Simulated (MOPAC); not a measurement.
**MNDO run of Si2N2H8S (SMILES N[SiH2]S[SiH2]N)**

What is the vertical ionisation energy of Si2N2H8S at MNDO? 

The calculation is run with MOPAC 23.2.5.

7 further runs of the same task are left out: 1 that didn't finish, 6 set aside as unsound or not needed.

### 1 The structure to begin with

Si2N2H8S has 13 atoms, charge 0, and is taken as a singlet. As SMILES, `N[SiH2]S[SiH2]N`. Geometry: optimised at MNDO. This is one conformer, not always the lowest.

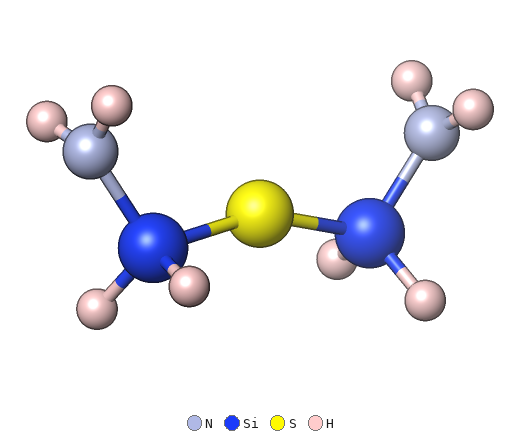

Viewed from a chosen angle; nitrogen light blue, silicon blue, sulfur yellow, hydrogen pink.

### 2 The harmonic vibrations at MNDO

File job.mop:

```
force thermo(200,600,200) singlet mndo aux(precision=6) threads=1
frequencies of H8N2SSi2
N[SiH2]S[SiH2]N
N     -1.094736 +1     2.106261 +1     1.897108 +1
Si    -1.476513 +1     0.578064 +1     1.246876 +1
S     -0.044872 +1    -0.011727 +1    -0.038319 +1
Si     0.858251 +1    -1.159197 +1    -1.422789 +1
N      2.522139 +1    -0.798914 +1    -1.496206 +1
H     -0.413789 +1     2.231408 +1     2.604008 +1
H     -1.203614 +1     2.946752 +1     1.386453 +1
H     -1.536916 +1    -0.348632 +1     2.267207 +1
H     -2.661950 +1     0.664665 +1     0.545957 +1
H      0.279170 +1    -0.886467 +1    -2.644637 +1
H      0.694516 +1    -2.476775 +1    -1.046230 +1
H      2.875753 +1     0.004916 +1    -1.952153 +1
H      3.167271 +1    -1.105189 +1    -0.811383 +1
```

Run with:

```bash
$ mopac job.mop
```

job.out:

```text
MOPAC v23.2.5
MNDO CALCULATION RESULTS
[...]
           Empirical Formula: H8 N2 Si2 S  =    13 atoms
      MOLECULAR POINT GROUP   :   C2
[...]
 DIPOLE           X         Y         Z       TOTAL
 POINT-CHG.     1.363    -0.830    -0.269     1.618
 HYBRID        -1.356     0.835     0.352     1.631
 SUM            0.007     0.005     0.084     0.084
          GRADIENT NORM =   0.10800
[...]
          ZERO POINT ENERGY      58.658 KCAL/MOL
[...]
 FREQUENCY            17.88         N  1 -- Si 2         +19.1% (999.0%)      0.6%
[...]
 FREQUENCY            46.83         Si 4 -- N  5         +16.2% (555.1%)      0.0%
[...]
 FREQUENCY          3681.09         N  5 -- H 13         +26.0% ( 52.1%)     96.2%
[...]
 FREQUENCY          3681.17         N  1 -- H  7         +26.0% ( 52.1%)     97.2%
[...]
 FREQUENCY          3718.44         N  5 -- H 12         +28.7% ( 52.9%)     96.5%
[...]
 FREQUENCY          3718.82         N  1 -- H  6         +28.7% ( 52.9%)     97.3%
[...]
   TEMP. (K)   PARTITION FUNCTION   H.O.F.    ENTHALPY  HEAT CAPACITY ENTROPY
                                   KCAL/MOL   CAL/MOLE    CAL/K/MOL  CAL/K/MOL
 298.00  VIB.     0.2557D+04                  4090.5419    25.2889    29.3191
         ROT.     0.1619D+06                   888.2803     2.9808    26.8163
         INT.     0.4138D+09                  4978.8222    28.2698    56.1354
         TRA.     0.1340D+28                  1480.4672     4.9680    40.3644
         TOT.                      -61.076    6459.2893    33.2378    96.4998
 200.00  VIB.     0.2459D+03                  1970.2399    17.8245    20.7905
         ROT.     0.8899D+05                   596.1613     2.9808    25.6276
[...]
           FORCE CONSTANT IN CARTESIAN COORDINATES (Millidynes/A)
    ATOM   CHEMICAL       X               Y               Z
   NUMBER   SYMBOL  FORCE CONSTANT  FORCE CONSTANT  FORCE CONSTANT
      1       N       10.420720        1.306467       10.511145
      2      Si        6.752243        4.639926        5.559029
      3       S        2.047966        4.452710        0.446269
      4      Si        5.195980        6.030929        5.724290
      5       N        5.147162        6.702318       10.388851
      6       H        2.885282        0.353026        5.546212
      7       H        2.887934        0.366860        5.530893
      8       H        0.720894        0.934220        2.285840
      9       H        0.713148        0.935155        2.291515
     10       H        0.479950        0.446191        3.014814
[...]
 * JOB ENDED NORMALLY *
[...]
```

Run time: 0.12 s. Hardware: 1 thread of Arm Neoverse V1, shared host.

### 3 The doublet cation: the energy at MNDO

File run.mop:

```
MNDO DOUBLET CHARGE=1 DISP 1SCF AUX(PRECISION=9) THREADS=1


N     -1.094736 +1     2.106261 +1     1.897108 +1
Si    -1.476513 +1     0.578064 +1     1.246876 +1
S     -0.044872 +1    -0.011727 +1    -0.038319 +1
Si     0.858251 +1    -1.159197 +1    -1.422789 +1
N      2.522139 +1    -0.798914 +1    -1.496206 +1
H     -0.413789 +1     2.231408 +1     2.604008 +1
H     -1.203614 +1     2.946752 +1     1.386453 +1
H     -1.536916 +1    -0.348632 +1     2.267207 +1
H     -2.661950 +1     0.664665 +1     0.545957 +1
H      0.279170 +1    -0.886467 +1    -2.644637 +1
H      0.694516 +1    -2.476775 +1    -1.046230 +1
H      2.875753 +1     0.004916 +1    -1.952153 +1
H      3.167271 +1    -1.105189 +1    -0.811383 +1
```

Run with:

```bash
$ mopac run.mop
```

run.out:

```text
MOPAC v23.2.5
MNDO CALCULATION RESULTS
[...]
           Empirical Formula: H8 N2 Si2 S  =    13 atoms
      MOLECULAR POINT GROUP   :   C2
[...]
     SCF FIELD WAS ACHIEVED
[...]
                              SUM =        148.16370 KCAL/MOL = FINAL HEAT OF FORMATION
          TOTAL ENERGY            =       -925.80384 EV
          ELECTRONIC ENERGY       =      -3038.87593 EV
          CORE-CORE REPULSION     =       2113.07209 EV
          COSMO AREA              =        162.21 SQUARE ANGSTROMS
          COSMO VOLUME            =        156.01 CUBIC ANGSTROMS
          IONIZATION POTENTIAL    =         14.439919 EV
          ALPHA SOMO LUMO (EV)    =        -14.440 -5.142
          BETA  SOMO LUMO (EV)    =        -14.457 -8.370
          NO. OF ALPHA ELECTRONS  =         16
          NO. OF BETA  ELECTRONS  =         15
          MOLECULAR WEIGHT        =        124.3076         POINT GROUP:  C2
[...]
                             CARTESIAN COORDINATES
   1    N       -1.094736000     2.106261000     1.897108000
   2   Si       -1.476513000     0.578064000     1.246876000
   3    S       -0.044872000    -0.011727000    -0.038319000
   4   Si        0.858251000    -1.159197000    -1.422789000
   5    N        2.522139000    -0.798914000    -1.496206000
   6    H       -0.413789000     2.231408000     2.604008000
   7    H       -1.203614000     2.946752000     1.386453000
   8    H       -1.536916000    -0.348632000     2.267207000
   9    H       -2.661950000     0.664665000     0.545957000
  10    H        0.279170000    -0.886467000    -2.644637000
  11    H        0.694516000    -2.476775000    -1.046230000
  12    H        2.875753000     0.004916000    -1.952153000
  13    H        3.167271000    -1.105189000    -0.811383000
[...]
              NET ATOMIC CHARGES AND DIPOLE CONTRIBUTIONS
  ATOM NO.   TYPE          CHARGE      No. of ELECS.   s-Pop       p-Pop
    1          N          -0.668592        5.6686     1.53914     4.12945
    2         Si           1.556951        2.4430     1.01370     1.42935
    3          S          -0.382126        6.3821     1.82661     4.55552
    4         Si           1.557583        2.4424     1.01360     1.42882
    5          N          -0.669086        5.6691     1.53880     4.13028
    6          H           0.168992        0.8310     0.83101
    7          H           0.168323        0.8317     0.83168
    8          H          -0.265066        1.2651     1.26507
    9          H          -0.269569        1.2696     1.26957
   10          H          -0.264915        1.2649     1.26492
   11          H          -0.270187        1.2702     1.27019
   12          H           0.169499        0.8305     0.83050
[...]
 DIPOLE           X         Y         Z       TOTAL
 POINT-CHG.    -1.483    -1.397    -0.406     2.078
 HYBRID         1.232     1.167     0.320     1.727
 SUM           -0.251    -0.230    -0.086     0.351
[...]
                    (S**2)  =    0.755719
[...]
 * JOB ENDED NORMALLY *
[...]
```

Wall time 0.04 s (1 thread of Arm Neoverse V1, shared host).

### 4 Results

Level: MNDO.

| quantity | value |
| --- | --- |
| run 2, MNDO: heat of formation | -61.1 kcal/mol |
| run 2, MNDO: lowest harmonic wavenumber | 18 cm⁻¹ |
| run 2, MNDO: highest harmonic wavenumber | 3719 cm⁻¹ |
| run 2, MNDO: zero-point energy | 245.4 kJ/mol |
| doublet cation: total energy | -34.02266 Eh |
| doublet cation: HOMO energy (over α and β) | -14.44 eV |
| doublet cation: LUMO energy (over α and β) | -8.37 eV |
| doublet cation: heat of formation | 148.2 kcal/mol |
| doublet cation: ⟨S²⟩ | 0.756 |
| vertical ionisation energy (to the doublet cation) | 9.074 eV |

Removing an electron at fixed nuclei costs 9.07 eV (209 kcal/mol). All 33 modes (run 2, MNDO) are real, though the softest (18 cm⁻¹) is within numerical noise.
